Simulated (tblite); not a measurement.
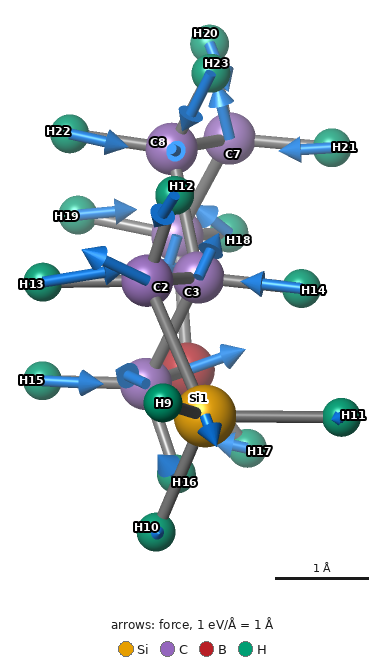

Starting geometry of C$_{6}$H$_{15}$BSi with the computed forces as blue arrows. Style: ball-and-stick. Shown from a free direction.

Level of theory: GFN2-xTB geometry optimisation, gas phase (tblite 0.8.0). 

> What follows when this structure is relaxed?

It isn't relaxed: the largest force vector, on an H atom, is 0.92 eV/Å. The final displacements have little in common with the starting forces (cosine between the two patterns 0.17). The atom that moves furthest after the best rigid fit is an H atom (0.86 Å). Largest moves by element: H 0.86 Å, C 0.19 Å, B 0.11 Å, Si 0.05 Å. Among the contacts that change: C–H 1.125 → 1.094 Å, C–C 1.555 → 1.532 Å, C–Si 1.885 → 1.902 Å, B–C 1.588 → 1.571 Å. Bond angles that change, for instance: B–C–C 109.7° → 114.5°, C–C–B 111.3° → 116.1°, H–C–H 108.5° → 104.9°. Among other motions, torsion angles change about B–C by about 35°, B–C by about 35°. After 72 geometry steps the energy has fallen by 0.261 eV. The run took 1.9 s on 1 thread of Intel(R) Xeon(R) Processor @ 2.50GHz, on a shared host.
